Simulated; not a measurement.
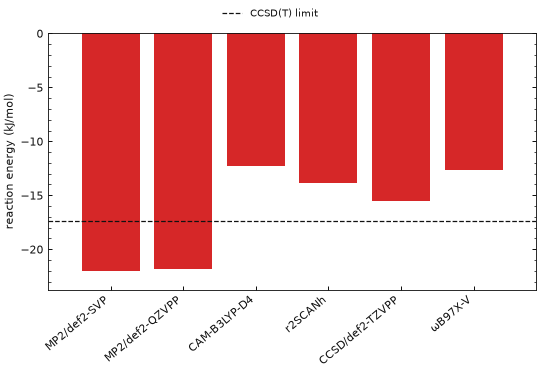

Electronic reaction energy of C₃H₇FO (COC(C)F) + CH₄Cl₂GaN (C[NH][Ga]([Cl])[Cl]) → C₂H₆Cl₂GaN (C[N](C)[Ga]([Cl])[Cl]) + C₂H₅FO (CC(O)F) (SMILES in brackets) at several levels (functionals in def2-TZVPP unless a basis is named), isolated molecules at PBE0-D4 triple-zeta geometries, minima by their frequencies, no zero-point or thermal terms. The line is frozen-core CCSD(T) at the basis limit (MP2 extrapolated from triple and quadruple zeta, plus CCSD(T) less MP2 in a smaller set). No dispersion term is added to r2SCANh. The distance of MP2/def2-SVP, MP2/def2-QZVPP and CCSD/def2-TZVPP to the limit includes basis error.

Q: What range do the values span, the line included?

A: From −22.0 kJ/mol (MP2/def2-SVP) to −12.3 kJ/mol (CAM-B3LYP-D4).

Q: Give the values.

A:
```
          level  kJ/mol  less CCSD(T) limit
   MP2/def2-SVP   −22.0                −4.6
 MP2/def2-QZVPP   −21.8                −4.5
   CAM-B3LYP-D4   −12.3                 5.1
        r2SCANh   −13.9                 3.5
CCSD/def2-TZVPP   −15.5                 1.8
        ωB97X-V   −12.6                 4.7
  CCSD(T) limit   −17.4                 0.0
```

Known limits of this run: no scalar relativity up to krypton; outer-core shells are correlated without core-valence functions, which makes the correlated values less sure; one conformer of each flexible molecule.
